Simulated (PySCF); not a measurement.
**Saddle-point search of C$_{2}$H$_{2}$BrSi (charge −1)**

The run: saddle-point search of C$_{2}$H$_{2}$BrSi, charge −1. Method and program: PBE0-D3(BJ)/def2-SVP saddle search from the GFN2-xTB point and Hessian, gas phase (PySCF 2.14.0).

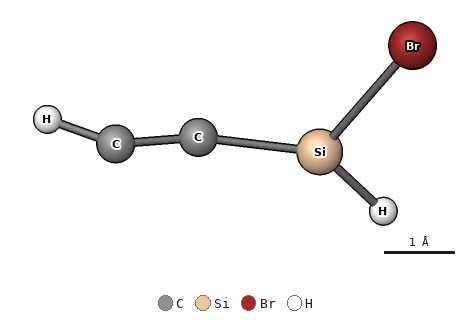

The starting structure (ball-and-stick view, seen at a tilt). Bond lengths as drawn: Br–Si 2.36 Å, C–C 1.24 Å, C–H 1.07 Å, C–Si 1.76 Å and H–Si 1.43 Å.

## Key numbers

| quantity | value |
| --- | --- |
| outcome | converged |
| total energy | −2940.033262 hartree |
| hardware | 1 CPU thread, shared host |
| wall time | 45 s |
| peak memory | 0.41 GiB |

## Input
```
{"job": {"xc": "PBE0", "basis": "def2-SVP", "kind": "refine"}, "charge": -1, "multiplicity": 1}
C      1.856874     0.025032    -0.385478
C      0.691828    -0.035584     0.022059
Si    -1.035479    -0.345996     0.206720
Br    -2.466305     1.448086    -0.354543
H      2.844810     0.316017    -0.109789
H     -1.891726    -1.407555     0.621031
```

The first line tells a small driver script what to run in PySCF; the rest is the geometry in Å.

Command:
```bash
OMP_NUM_THREADS=1 python <driver script> task.json out
```

## The program's output
```
step      E/eV     max force
  0    -80002.16755   2.4281
  1    -80002.34351   0.9565
  2    -80002.36238   0.9308
  3    -80002.37078   0.2749
  4    -80002.35711   1.2530
  5    -80002.37804   0.2791
  6    -80002.37887   0.1205
  7    -80002.37821   0.1567
  8    -80002.37999   0.0243
  9    -80002.37999   0.0188
 10    -80002.37997   0.0175
 11    -80002.37981   0.0403
 12    -80002.38001   0.0055
```

## Trajectory as extended XYZ (Å, eV, eV/Å), 13 frames, from step=0 to step=12
```
6
Properties=species:S:1:pos:R:3:forces:R:3 step=0 energy=-80002.16755
C     1.8569    0.0250   -0.3855    1.3520   0.0990  -0.5890
C     0.6918   -0.0356    0.0221   -2.3010  -0.7500   0.1970
Si   -1.0355   -0.3460    0.2067    0.1360   1.7620  -0.5290
Br   -2.4663    1.4481   -0.3545    0.3700  -0.4030   0.1760
H     2.8448    0.3160   -0.1098    0.7430   0.2280   0.2770
H    -1.8917   -1.4076    0.6210   -0.3010  -0.9360   0.4680
6
Properties=species:S:1:pos:R:3:forces:R:3 step=1 energy=-80002.34351
C     1.8702    0.0167   -0.4028    0.5800  -0.0520  -0.2610
C     0.6682   -0.0735   -0.0674   -0.9450  -0.0940   0.1140
Si   -1.0679   -0.2777    0.1502    0.1810   0.3380  -0.2430
Br   -2.5023    1.4564   -0.3315    0.1220  -0.0750   0.0710
H     2.8445    0.3001   -0.0238    0.1070   0.0900   0.1490
H    -1.8126   -1.4219    0.6753   -0.0450  -0.2080   0.1700
6
Properties=species:S:1:pos:R:3:forces:R:3 step=2 energy=-80002.36238
C     1.8781   -0.0181   -0.4609    0.8800   0.2470   0.1760
C     0.6571   -0.0691   -0.1377   -0.5000  -0.1540   0.1660
Si   -1.0601   -0.2727    0.1469    0.1700   0.3320  -0.1530
Br   -2.4924    1.4677   -0.3188    0.0890  -0.1480   0.0470
H     2.8026    0.3179    0.0652   -0.6360  -0.2110  -0.2810
H    -1.7853   -1.4257    0.7053   -0.0030  -0.0660   0.0450
6
Properties=species:S:1:pos:R:3:forces:R:3 step=3 energy=-80002.37078
C     1.8844   -0.0319   -0.4526   -0.2000  -0.0240  -0.1870
C     0.6473   -0.0508   -0.1702    0.1180  -0.0040   0.0890
Si   -1.0621   -0.2264    0.1334    0.1400  -0.1800   0.1150
Br   -2.5275    1.4556   -0.3129   -0.0650   0.0450  -0.0350
H     2.7785    0.2772    0.0906    0.0350   0.0380   0.0990
H    -1.7205   -1.4236    0.7117   -0.0270   0.1240  -0.0820
6
Properties=species:S:1:pos:R:3:forces:R:3 step=4 energy=-80002.35711
C     1.8868   -0.0453   -0.5162    1.1200   0.2460   0.5050
C     0.6670   -0.0528   -0.1573   -0.5610  -0.0040  -0.0870
Si   -1.0352   -0.2133    0.1358   -0.0430   0.0120   0.0870
Br   -2.5591    1.4422   -0.3074    0.1260  -0.0690   0.0260
H     2.7485    0.2670    0.1388   -0.5720  -0.1850  -0.5200
H    -1.7080   -1.3977    0.7063   -0.0700   0.0000  -0.0110
6
Properties=species:S:1:pos:R:3:forces:R:3 step=5 energy=-80002.37804
C     1.8835   -0.0262   -0.4724    0.2760   0.0390  -0.0150
C     0.6572   -0.0714   -0.1517   -0.1940  -0.0060   0.0430
Si   -1.0523   -0.2420    0.1378    0.0900  -0.0260   0.0320
Br   -2.5102    1.4542   -0.3111   -0.0140   0.0230  -0.0100
H     2.7699    0.2988    0.0906   -0.1290  -0.0270  -0.0440
H    -1.7482   -1.4133    0.7067   -0.0300  -0.0040  -0.0050
6
Properties=species:S:1:pos:R:3:forces:R:3 step=6 energy=-80002.37887
C     1.8943   -0.0326   -0.4888   -0.0040   0.0350   0.0240
C     0.6616   -0.0904   -0.1710    0.0810   0.0190   0.0500
Si   -1.0415   -0.2527    0.1328    0.0200   0.0320  -0.0170
Br   -2.4969    1.4534   -0.2992    0.0020   0.0200  -0.0200
H     2.7456    0.3221    0.1122   -0.0970  -0.0480  -0.0530
H    -1.7630   -1.3998    0.7140   -0.0030  -0.0580   0.0150
6
Properties=species:S:1:pos:R:3:forces:R:3 step=7 energy=-80002.37821
C     1.8814   -0.0234   -0.4967    0.1360   0.0340   0.0700
C     0.6583   -0.1070   -0.1534   -0.0600   0.0170  -0.0140
Si   -1.0468   -0.2632    0.1410    0.0400  -0.0760   0.0330
Br   -2.4546    1.4733   -0.3096   -0.0530   0.0080   0.0000
H     2.7286    0.3425    0.1037   -0.0620  -0.0470  -0.0640
H    -1.7668   -1.4223    0.7151    0.0000   0.0620  -0.0250
6
Properties=species:S:1:pos:R:3:forces:R:3 step=8 energy=-80002.37999
C     1.8879   -0.0273   -0.4878    0.0220   0.0050  -0.0090
C     0.6608   -0.0888   -0.1562   -0.0150   0.0000  -0.0010
Si   -1.0438   -0.2543    0.1378   -0.0110   0.0150   0.0070
Br   -2.4883    1.4603   -0.3066    0.0070  -0.0100   0.0000
H     2.7452    0.3208    0.1018    0.0000  -0.0040   0.0030
H    -1.7618   -1.4107    0.7111   -0.0020  -0.0050   0.0000
6
Properties=species:S:1:pos:R:3:forces:R:3 step=9 energy=-80002.37999
C     1.8885   -0.0277   -0.4890    0.0180   0.0050   0.0020
C     0.6606   -0.0856   -0.1581   -0.0040  -0.0010   0.0000
Si   -1.0437   -0.2521    0.1361    0.0000  -0.0140   0.0070
Br   -2.4911    1.4576   -0.3057   -0.0080   0.0120  -0.0030
H     2.7451    0.3169    0.1046   -0.0090  -0.0030  -0.0050
H    -1.7594   -1.4092    0.7121    0.0020   0.0000  -0.0010
6
Properties=species:S:1:pos:R:3:forces:R:3 step=10 energy=-80002.37997
C     1.8892   -0.0277   -0.4890   -0.0030  -0.0020  -0.0020
C     0.6607   -0.0842   -0.1597    0.0040   0.0010   0.0040
Si   -1.0435   -0.2517    0.1356   -0.0110   0.0100  -0.0030
Br   -2.4948    1.4584   -0.3058    0.0130  -0.0110   0.0040
H     2.7454    0.3144    0.1061   -0.0010   0.0030  -0.0010
H    -1.7570   -1.4091    0.7129   -0.0020  -0.0010  -0.0010
6
Properties=species:S:1:pos:R:3:forces:R:3 step=11 energy=-80002.37981
C     1.8871   -0.0239   -0.4880    0.0020  -0.0070  -0.0060
C     0.6608   -0.0954   -0.1543    0.0180   0.0110   0.0010
Si   -1.0438   -0.2599    0.1386   -0.0330   0.0230  -0.0020
Br   -2.4797    1.4635   -0.3070    0.0110  -0.0220   0.0050
H     2.7447    0.3281    0.0990   -0.0060  -0.0050   0.0040
H    -1.7691   -1.4123    0.7117    0.0080   0.0000  -0.0020
6
Properties=species:S:1:pos:R:3:forces:R:3 step=12 energy=-80002.38001
C     1.8885   -0.0273   -0.4891    0.0050   0.0020  -0.0010
C     0.6607   -0.0866   -0.1578   -0.0030   0.0000   0.0000
Si   -1.0438   -0.2532    0.1363   -0.0010  -0.0040   0.0010
Br   -2.4900    1.4589   -0.3060   -0.0020   0.0020   0.0000
H     2.7445    0.3181    0.1043   -0.0010  -0.0010  -0.0010
H    -1.7599   -1.4098    0.7123    0.0010   0.0010   0.0000
```

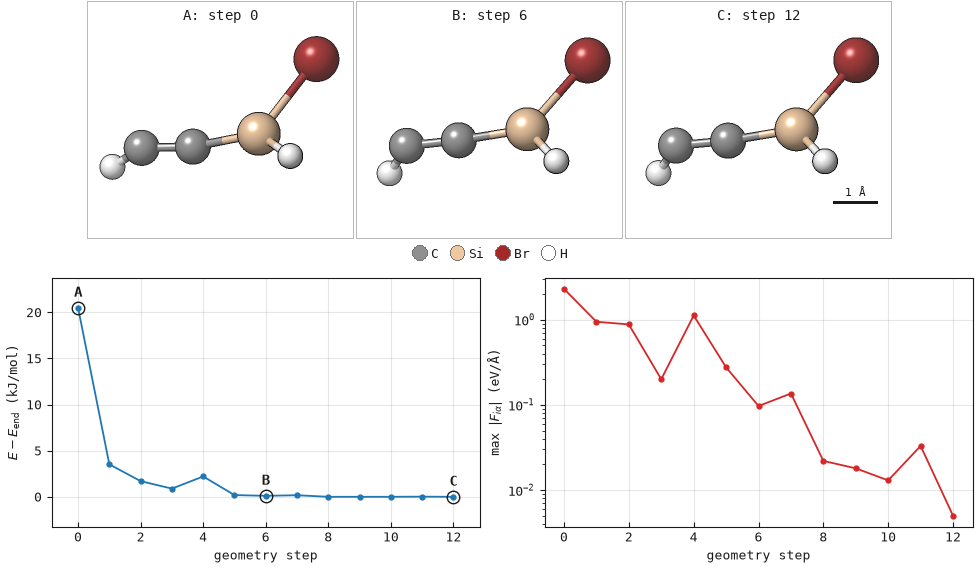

Frames of the saddle-point search (ball-and-stick view, seen at a tilt) above the curves, on which the letters mark them (steps are counted from 0).

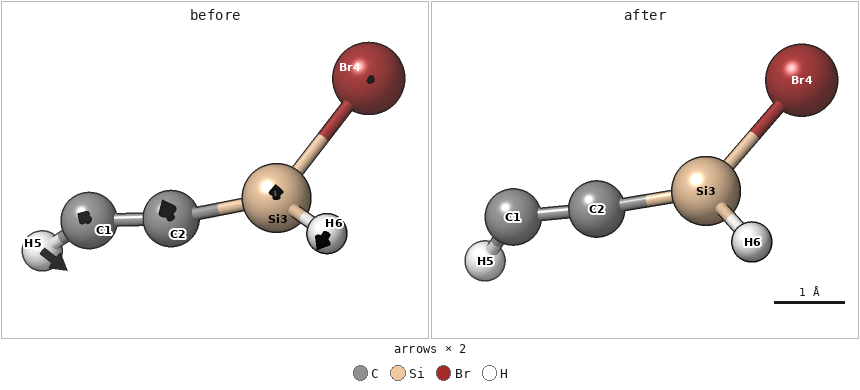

Before (left) and after (right) the saddle-point search, at one scale (ball-and-stick view, seen at a tilt). The black arrows give the displacements, magnified 2 times. H5 moves most after the best rigid fit: 0.24 Å. Largest moves by element: H 0.24 Å, C 0.19 Å, Si 0.12 Å, Br 0.05 Å. Among the contacts that change: Si3–Br4 2.362 → 2.284 Å, Si3–H6 1.425 → 1.477 Å, C1–C2 1.236 → 1.273 Å, C1–H5 1.066 → 1.097 Å. Among the angles that change: C2–C1–H5 143.3° → 128.8°, C2–Si3–H6 138.5° → 128.1°, C1–C2–Si3 165.0° → 174.0°. Over 12 geometry steps the energy falls by 20.5 kJ/mol. Largest force component: 2.3 eV/Å at the start, 0.005 eV/Å at the end. (Atoms are counted from 1 in the order of the input.)

Hardware: one thread of Arm Neoverse V1. The machine was shared with other jobs.
